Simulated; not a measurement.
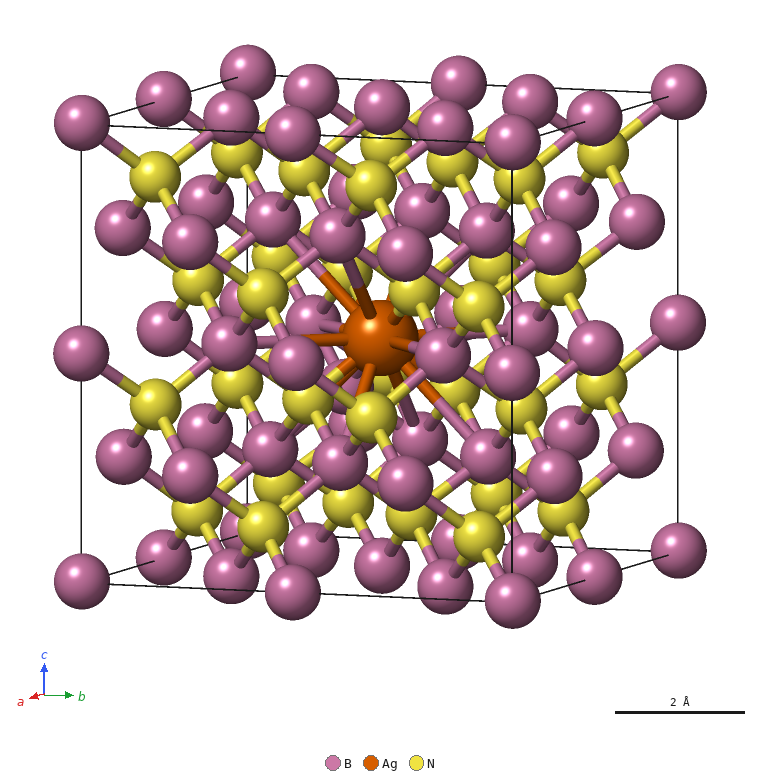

Fig. 1: The structure as given in the input (ball-and-stick view of the cell of the calculation, seen slightly off an axis). An atom can appear more than once, as a periodic image.

# Run report: AgB$_{32}$N$_{32}$, geometry relaxation (part 1 of 3)

System: AgB$_{32}$N$_{32}$ (defect cell, 65 atoms in the cell).
Method: DFT, PBEsol, PAW, plane waves.

The program's output:
```
Pseudopotentials: kind: paw
Functional definition: PBEsol
  exchange = pbesol_x
  correlation = pbesol_c
Crystal: 65 atoms, lattice volume = 375.054 Å³
Basis set: ecut = 420 eV, 7249 PW (Γ), exchange–correlation on 100×100×100 points (8 copies of the dense FFT grid, shifted against one another)
Bands: 203, of which v1, the nominal top of the filled ones, is band 138 counted from 1 (137 counted from 0)
Symmetry: 1 space group operations
k-points: 1
Non-local potential: B, projectors of the file, l = 0: 2, l = 1: 2, l = 2: 1
Non-local potential: Ag, projectors of the file, l = 0: 3, l = 1: 2, l = 2: 2, l = 3: 1
Non-local potential: N, projectors of the file, l = 0: 2, l = 1: 2, l = 2: 1
PAW form: soft (Blöchl's): semilocal exchange-correlation on the pseudo side does not see the compensation charge
PAW frozen core: B, regenerated for the run's functional, and the local potential with it (the file was generated under x = pbe(κ = 0.804, μ = 0.2195149727645171), c = pbe(β = 0.06672455060314922))
PAW frozen core: Ag, regenerated for the run's functional, and the local potential with it (the file was generated under x = pbe(κ = 0.804, μ = 0.2195149727645171), c = pbe(β = 0.06672455060314922))
PAW frozen core: N, regenerated for the run's functional, and the local potential with it (the file was generated under x = pbe(κ = 0.804, μ = 0.2195149727645171), c = pbe(β = 0.06672455060314922))
PAW one-centre angular grid: B, 110 points (default); XC on 64 Gauss nodes
PAW one-centre angular grid: Ag, 590 points (default); XC on 64 Gauss nodes
PAW one-centre angular grid: N, 110 points (default); XC on 64 Gauss nodes
Initial density: superposition of atomic densities (chi_scale 0.1, normalization cell, long waves kept (reshape's long-wave potential 0.36 eV rms))
Starting moments: Σ|m| = 0.996 μB on 12 of 65 sites
Initial wavefunctions: pseudopotential atomic-orbital guess
Functional: x = pbesol(κ = 0.804, μ = 0.12345679012345678), c = pbesol(β = 0.046)
SCF iter   1: F=—  HF=-24580.971323 eV  |F-HF|=—  |Δ(HF+E_count)|=         —  Δρ=7.43e-2 (↑7.43e-2 ↓7.41e-2)  dr2=7.72e1  dr2_m=1.40e-1  M=0.992 μB ∫|m|=1.017 μB  β_m=0.30  ethr=3.10e-3  ⟨swp⟩=6.5  Hψ=1633  notcnv=0  defer=106
preconditioner: auto → Resta (q_TF=auto, 2.591 Å⁻¹)  ε∞=4.0  [insulator: Δε(μ)=0.112 eV  Ē_g=18.088 eV  σ=0.010 eV  W_gap=0.99  n_scr=92 (ndim 8)  ℏωp=31.3 eV  f_vac=0.000  D(μ)=0.75/eV (n_scr^D=0)  ε∞_Penn≈4.0]
spin=Collinear: Resta preconditioning applied to the charge; magnetization (m = ρ↑ − ρ↓) channel mixes plain (no charge-response kernel on spin).
SCF iter   2: F=—  HF=-24564.820864 eV  |F-HF|=—  |Δ(HF+E_count)|=    1.62e1  Δρ=4.62e-2 (↑4.62e-2 ↓4.60e-2)  dr2=2.75e1  dr2_m=7.21e-2  M=1.000 μB ∫|m|=1.029 μB  β_m=0.30  ethr=3.10e-3  ⟨swp⟩=3.0  Hψ=754  notcnv=0  defer=114
SCF iter   3: F=—  HF=-24556.690535 eV  |F-HF|=—  |Δ(HF+E_count)|=    8.13e0  Δρ=1.98e-2 (↑1.98e-2 ↓1.97e-2)  dr2=3.42e0  dr2_m=2.78e-2  M=1.000 μB ∫|m|=1.031 μB  β_m=0.30  ethr=3.10e-3  ⟨swp⟩=3.0  Hψ=755  notcnv=0  defer=114
SCF iter   4: F=—  HF=-24555.778607 eV  |F-HF|=—  |Δ(HF+E_count)|=   9.12e-1  Δρ=6.02e-3 (↑5.40e-3 ↓6.02e-3)  dr2=3.05e-1  dr2_m=1.54e-2  M=1.000 μB ∫|m|=1.034 μB  β_m=0.30  ethr=1.24e-3  ⟨swp⟩=2.0  Hψ=485  notcnv=0  defer=114
SCF iter   5: F=—  HF=-24555.754596 eV  |F-HF|=—  |Δ(HF+E_count)|=   2.40e-2  Δρ=2.76e-3 (↑2.51e-3 ↓2.76e-3)  dr2=2.85e-2  dr2_m=9.68e-3  M=1.000 μB ∫|m|=1.041 μB  β_m=0.30  ethr=1.11e-4  ⟨swp⟩=3.0  Hψ=576  notcnv=0  defer=114
SCF iter   6: F=—  HF=-24555.766941 eV  |F-HF|=—  |Δ(HF+E_count)|=   1.23e-2  Δρ=1.79e-3 (↑1.79e-3 ↓1.69e-3)  dr2=7.38e-3  dr2_m=5.99e-3  M=1.000 μB ∫|m|=1.048 μB  β_m=0.30  ethr=1.04e-5  ⟨swp⟩=3.0  Hψ=522  notcnv=0  defer=114
SCF iter   7: F=—  HF=-24555.774522 eV  |F-HF|=—  |Δ(HF+E_count)|=   7.58e-3  Δρ=1.07e-3 (↑1.07e-3 ↓1.00e-3)  dr2=4.81e-4  dr2_m=3.46e-3  M=1.000 μB ∫|m|=1.053 μB  β_m=0.30  ethr=2.68e-6  ⟨swp⟩=2.5  Hψ=585  notcnv=0  defer=114
Mixer restart at iter 7: flushing history
spin-set hold released at iteration 7 (site moments contracting): the magnetisation degrees of freedom join the quasi-Newton model from the next iteration; the mixer history was flushed
SCF iter   8: F=—  HF=-24555.776521 eV  |F-HF|=—  |Δ(HF+E_count)|=   2.00e-3  Δρ=8.15e-4 (↑8.15e-4 ↓7.60e-4)  dr2=1.98e-4  dr2_m=2.03e-3  M=1.000 μB ∫|m|=1.058 μB  β_m=0.65  ethr=1.75e-7  ⟨swp⟩=2.5  Hψ=677  notcnv=0  defer=114
SCF iter   9: F=—  HF=-24555.779360 eV  |F-HF|=—  |Δ(HF+E_count)|=   2.84e-3  Δρ=1.07e-4 (↑8.16e-5 ↓1.07e-4)  dr2=5.96e-5  dr2_m=1.71e-5  M=1.000 μB ∫|m|=1.074 μB  β_m=0.62  ethr=7.19e-8  ⟨swp⟩=3.0  Hψ=816  notcnv=0  defer=114
SCF iter  10: F=—  HF=-24555.779364 eV  |F-HF|=—  |Δ(HF+E_count)|=   4.33e-6  Δρ=3.94e-5 (↑3.94e-5 ↓3.07e-5)  dr2=5.83e-6  dr2_m=3.11e-6  M=1.000 μB ∫|m|=1.075 μB  β_m=0.67  ethr=8.18e-9  ⟨swp⟩=19.0  Hψ=2738  notcnv=0
SCF iter  11: F=—  HF=-24555.779366 eV  |F-HF|=—  |Δ(HF+E_count)|=   1.74e-6  Δρ=1.87e-5 (↑1.17e-5 ↓1.87e-5)  dr2=6.01e-7  dr2_m=6.92e-7  M=1.000 μB ∫|m|=1.076 μB  β_m=0.76  ethr=2.12e-9  ⟨swp⟩=4.5  Hψ=1218  notcnv=0
SCF iter  12: F=-24555.779366 eV  HF=-24555.779366 eV  |F-HF|=1.39e-8  |Δ(HF+E_count)|=   6.76e-7  Δρ=3.74e-6 (↑3.74e-6 ↓3.63e-6)  dr2=2.56e-8  dr2_m=4.05e-8  M=1.000 μB ∫|m|=1.076 μB  ethr=2.19e-10  ⟨swp⟩=4.0  Hψ=1094  notcnv=0
SCF 1 converged in 12 iterations: F = -24555.779366 eV  dr2 = 2.56e-8
  greatest PAW one-centre occupation: 1.090 electrons in one spin orbital (limit 2), on the Ag atom at site 32 (counted from 0), in its partial waves of l = 1
relax step   1: F+E_penalty+E_count = -24555.77936629 eV  Δ(F+E_penalty+E_count) = +0.000e0 eV  max|allowed force component| = 2.122e1 eV/Å  Δτ_max = 0.0000 Å  (12 SCF iters, dr2 threshold 2.25e-5 eV, accepted)
Initial density: handed on by an earlier stage of this run
Starting moments: Σ|m| = 0.996 μB on 12 of 65 sites; this step starts from the density that it was given
Initial wavefunctions: those handed on with the density
iter 1 solved again at ethr=4.53e-4 eV; its pass at ethr=3.10e-3 eV (dr2=1.25e0 eV) is discarded
SCF iter   1: F=—  HF=-24573.672307 eV  |F-HF|=—  |Δ(HF+E_count)|=         —  Δρ=1.02e-2 (↑1.02e-2 ↓1.01e-2)  dr2=1.23e0  dr2_m=5.36e-3  M=1.000 μB ∫|m|=1.050 μB  β_m=0.30  ethr=4.53e-4  ⟨swp⟩=1.5  Hψ=1443  notcnv=0  defer=114
preconditioner: auto → Resta (q_TF=auto, 2.591 Å⁻¹)  ε∞=4.2  [insulator: Δε(μ)=0.493 eV  Ē_g=17.552 eV  σ=0.010 eV  W_gap=1.00  n_scr=92 (ndim 8)  ℏωp=31.3 eV  f_vac=0.000  D(μ)=0.00/eV (n_scr^D=0)  ε∞_Penn≈4.2]
spin=Collinear: Resta preconditioning applied to the charge; magnetization (m = ρ↑ − ρ↓) channel mixes plain (no charge-response kernel on spin).
SCF iter   2: F=—  HF=-24573.449168 eV  |F-HF|=—  |Δ(HF+E_count)|=   2.23e-1  Δρ=6.71e-3 (↑6.49e-3 ↓6.71e-3)  dr2=4.02e-1  dr2_m=1.92e-3  M=1.000 μB ∫|m|=1.053 μB  β_m=0.50  ethr=4.48e-4  ⟨swp⟩=3.0  Hψ=418  notcnv=0  defer=114
SCF iter   3: F=—  HF=-24573.338301 eV  |F-HF|=—  |Δ(HF+E_count)|=   1.11e-1  Δρ=1.76e-3 (↑1.70e-3 ↓1.76e-3)  dr2=2.16e-2  dr2_m=2.18e-4  M=1.000 μB ∫|m|=1.053 μB  β_m=0.60  ethr=1.46e-4  ⟨swp⟩=3.0  Hψ=687  notcnv=0  defer=114
SCF iter   4: F=—  HF=-24573.333298 eV  |F-HF|=—  |Δ(HF+E_count)|=   5.00e-3  Δρ=4.09e-4 (↑4.05e-4 ↓4.09e-4)  dr2=1.21e-3  dr2_m=1.09e-5  M=1.000 μB ∫|m|=1.053 μB  β_m=0.65  ethr=7.87e-6  ⟨swp⟩=2.0  Hψ=672  notcnv=0  defer=114
SCF iter   5: F=—  HF=-24573.333178 eV  |F-HF|=—  |Δ(HF+E_count)|=   1.20e-4  Δρ=1.01e-4 (↑1.01e-4 ↓9.46e-5)  dr2=8.44e-5  dr2_m=6.77e-7  M=1.000 μB ∫|m|=1.052 μB  β_m=0.78  ethr=4.40e-7  ⟨swp⟩=2.0  Hψ=567  notcnv=0  defer=114
relax step   2: F+E_penalty+E_count = -24573.33317207 eV  Δ(F+E_penalty+E_count) = -1.755e1 eV  max|allowed force component| = 9.855e0 eV/Å  Δτ_max = 0.1970 Å  (6 SCF iters, dr2 threshold 1.00e-4 eV, accepted)
preconditioner: auto → Resta (q_TF=auto, 2.591 Å⁻¹)  ε∞=4.2  [insulator: Δε(μ)=0.454 eV  Ē_g=17.484 eV  σ=0.010 eV  W_gap=1.00  n_scr=92 (ndim 8)  ℏωp=31.3 eV  f_vac=0.000  D(μ)=0.00/eV (n_scr^D=0)  ε∞_Penn≈4.2]
spin=Collinear: Resta preconditioning applied to the charge; magnetization (m = ρ↑ − ρ↓) channel mixes plain (no charge-response kernel on spin).
relax step   3: F+E_penalty+E_count = -24581.24058471 eV  Δ(F+E_penalty+E_count) = -7.907e0 eV  max|allowed force component| = 2.744e0 eV/Å  Δτ_max = 0.1993 Å  (6 SCF iters, dr2 threshold 1.00e-4 eV, accepted)
preconditioner: auto → Resta (q_TF=auto, 2.591 Å⁻¹)  ε∞=4.2  [insulator: Δε(μ)=0.551 eV  Ē_g=17.433 eV  σ=0.010 eV  W_gap=1.00  n_scr=92 (ndim 8)  ℏωp=31.3 eV  f_vac=0.000  D(μ)=0.00/eV (n_scr^D=0)  ε∞_Penn≈4.2]
spin=Collinear: Resta preconditioning applied to the charge; magnetization (m = ρ↑ − ρ↓) channel mixes plain (no charge-response kernel on spin).
relax step   4: F+E_penalty+E_count = -24582.67520971 eV  Δ(F+E_penalty+E_count) = -1.435e0 eV  max|allowed force component| = 2.446e0 eV/Å  Δτ_max = 0.2000 Å  (6 SCF iters, dr2 threshold 1.00e-4 eV, accepted)
preconditioner: auto → Resta (q_TF=auto, 2.591 Å⁻¹)  ε∞=4.2  [insulator: Δε(μ)=0.610 eV  Ē_g=17.407 eV  σ=0.010 eV  W_gap=1.00  n_scr=92 (ndim 8)  ℏωp=31.3 eV  f_vac=0.000  D(μ)=0.00/eV (n_scr^D=0)  ε∞_Penn≈4.2]
spin=Collinear: Resta preconditioning applied to the charge; magnetization (m = ρ↑ − ρ↓) channel mixes plain (no charge-response kernel on spin).
relax step   5: F+E_penalty+E_count = -24583.24425044 eV  Δ(F+E_penalty+E_count) = -5.690e-1 eV  max|allowed force component| = 9.093e-1 eV/Å  Δτ_max = 0.2000 Å  (6 SCF iters, dr2 threshold 1.00e-4 eV, accepted)
preconditioner: auto → Resta (q_TF=auto, 2.591 Å⁻¹)  ε∞=4.2  [insulator: Δε(μ)=0.298 eV  Ē_g=17.443 eV  σ=0.010 eV  W_gap=1.00  n_scr=92 (ndim 8)  ℏωp=31.3 eV  f_vac=0.000  D(μ)=0.00/eV (n_scr^D=0)  ε∞_Penn≈4.2]
spin=Collinear: Resta preconditioning applied to the charge; magnetization (m = ρ↑ − ρ↓) channel mixes plain (no charge-response kernel on spin).
relax step   6: F+E_penalty+E_count = -24583.74730133 eV  Δ(F+E_penalty+E_count) = -5.031e-1 eV  max|allowed force component| = 3.270e0 eV/Å  Δτ_max = 0.2000 Å  (7 SCF iters, dr2 threshold 1.00e-4 eV, accepted)
preconditioner: auto → Resta (q_TF=auto, 2.591 Å⁻¹)  ε∞=4.2  [insulator: Δε(μ)=0.568 eV  Ē_g=17.466 eV  σ=0.010 eV  W_gap=1.00  n_scr=92 (ndim 8)  ℏωp=31.3 eV  f_vac=0.000  D(μ)=0.00/eV (n_scr^D=0)  ε∞_Penn≈4.2]
spin=Collinear: Resta preconditioning applied to the charge; magnetization (m = ρ↑ − ρ↓) channel mixes plain (no charge-response kernel on spin).
relax step   7: F+E_penalty+E_count = -24583.62740627 eV  Δ(F+E_penalty+E_count) = +1.199e-1 eV  max|allowed force component| = 3.305e0 eV/Å  Δτ_max = 0.1958 Å  (7 SCF iters, dr2 threshold 1.00e-4 eV, rejected (line search))
preconditioner: auto → Resta (q_TF=auto, 2.591 Å⁻¹)  ε∞=4.2  [insulator: Δε(μ)=0.627 eV  Ē_g=17.468 eV  σ=0.010 eV  W_gap=1.00  n_scr=92 (ndim 8)  ℏωp=31.3 eV  f_vac=0.000  D(μ)=0.00/eV (n_scr^D=0)  ε∞_Penn≈4.2]
spin=Collinear: Resta preconditioning applied to the charge; magnetization (m = ρ↑ − ρ↓) channel mixes plain (no charge-response kernel on spin).
relax step   8: F+E_penalty+E_count = -24584.29159263 eV  Δ(F+E_penalty+E_count) = -5.443e-1 eV  max|allowed force component| = 1.426e0 eV/Å  Δτ_max = 0.0962 Å  (9 SCF iters, accepted)
preconditioner: auto → Resta (q_TF=auto, 2.591 Å⁻¹)  ε∞=4.2  [insulator: Δε(μ)=0.694 eV  Ē_g=17.484 eV  σ=0.010 eV  W_gap=1.00  n_scr=92 (ndim 8)  ℏωp=31.3 eV  f_vac=0.000  D(μ)=0.00/eV (n_scr^D=0)  ε∞_Penn≈4.2]
spin=Collinear: Resta preconditioning applied to the charge; magnetization (m = ρ↑ − ρ↓) channel mixes plain (no charge-response kernel on spin).
relax step   9: F+E_penalty+E_count = -24584.61568800 eV  Δ(F+E_penalty+E_count) = -3.241e-1 eV  max|allowed force component| = 6.439e-1 eV/Å  Δτ_max = 0.1000 Å  (5 SCF iters, dr2 threshold 1.00e-4 eV, accepted)
preconditioner: auto → Resta (q_TF=auto, 2.591 Å⁻¹)  ε∞=4.2  [insulator: Δε(μ)=0.734 eV  Ē_g=17.476 eV  σ=0.010 eV  W_gap=1.00  n_scr=92 (ndim 8)  ℏωp=31.3 eV  f_vac=0.000  D(μ)=0.00/eV (n_scr^D=0)  ε∞_Penn≈4.2]
spin=Collinear: Resta preconditioning applied to the charge; magnetization (m = ρ↑ − ρ↓) channel mixes plain (no charge-response kernel on spin).
relax step  10: F+E_penalty+E_count = -24584.61761624 eV  Δ(F+E_penalty+E_count) = -1.928e-3 eV  max|allowed force component| = 1.213e0 eV/Å  Δτ_max = 0.1455 Å  (6 SCF iters, dr2 threshold 7.88e-5 eV, accepted)
preconditioner: auto → Resta (q_TF=auto, 2.591 Å⁻¹)  ε∞=4.2  [insulator: Δε(μ)=0.650 eV  Ē_g=17.477 eV  σ=0.010 eV  W_gap=1.00  n_scr=92 (ndim 8)  ℏωp=31.3 eV  f_vac=0.000  D(μ)=0.00/eV (n_scr^D=0)  ε∞_Penn≈4.2]
spin=Collinear: Resta preconditioning applied to the charge; magnetization (m = ρ↑ − ρ↓) channel mixes plain (no charge-response kernel on spin).
relax step  11: F+E_penalty+E_count = -24584.76479250 eV  Δ(F+E_penalty+E_count) = -1.472e-1 eV  max|allowed force component| = 9.349e-1 eV/Å  Δτ_max = 0.2000 Å  (7 SCF iters, dr2 threshold 1.00e-4 eV, accepted)
preconditioner: auto → Resta (q_TF=auto, 2.591 Å⁻¹)  ε∞=4.2  [insulator: Δε(μ)=0.369 eV  Ē_g=17.487 eV  σ=0.010 eV  W_gap=1.00  n_scr=92 (ndim 8)  ℏωp=31.3 eV  f_vac=0.000  D(μ)=0.00/eV (n_scr^D=0)  ε∞_Penn≈4.2]
spin=Collinear: Resta preconditioning applied to the charge; magnetization (m = ρ↑ − ρ↓) channel mixes plain (no charge-response kernel on spin).
```

The PBEsol relaxation behind this (65 atoms in its input) took 20 s on one NVIDIA H100 GPU, with 4 threads of AMD EPYC 7R13. The command was `dft run in.yaml --threads 4 --pin off --max-ram 42750MiB --runs-dir r --events-out ev --progress --plain --backend cuda --devices 0, --max-vram 37GiB`. The host was shared, so the time is rough. The program was a development build.
